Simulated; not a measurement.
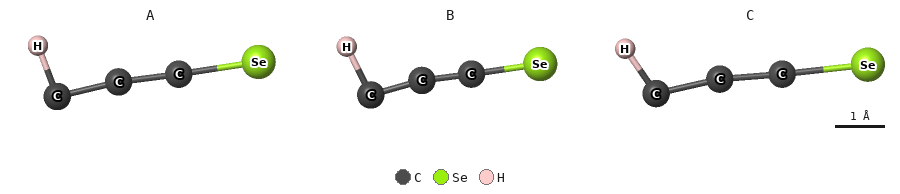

3 geometries from one relaxation of C3HSe (charge −1), in shuffled order. The picture is a ball-and-stick view, seen face on.



All numbers below come from an electronic-structure code, RKS PBE-D4/def2-SVPD. Settings: force threshold 0.03 eV/Å; at most 250 steps.

Q: Order the frames from highest to lowest energy.

A: B, A, C. They are steps 0, 2, 7, at +10.935 eV, +0.510 eV relative to the last. The largest move after the best rigid fit is that of the Se atom, 0.57 Å. By element the largest moves are Se 0.57 Å, H 0.45 Å, C 0.30 Å. Some distances before and after: C–Se 2.457 → 3.060 Å, C–C 2.113 → 2.622 Å, C–Se 1.429 → 1.773 Å, C–C 1.028 → 1.287 Å. Among the angles between lasting bonds that change: C–C–H 100.8° → 111.9°. The energy falls by 10.935 eV in 7 geometry steps. The largest force component goes from 25 to 0.027 eV/Å.

Cost: a run of the calculation behind this (5 atoms in its input) took 28 s (wall time) on 2 threads of Intel Xeon Platinum 8259CL. The host was shared, so the time is rough. The program was a development build.
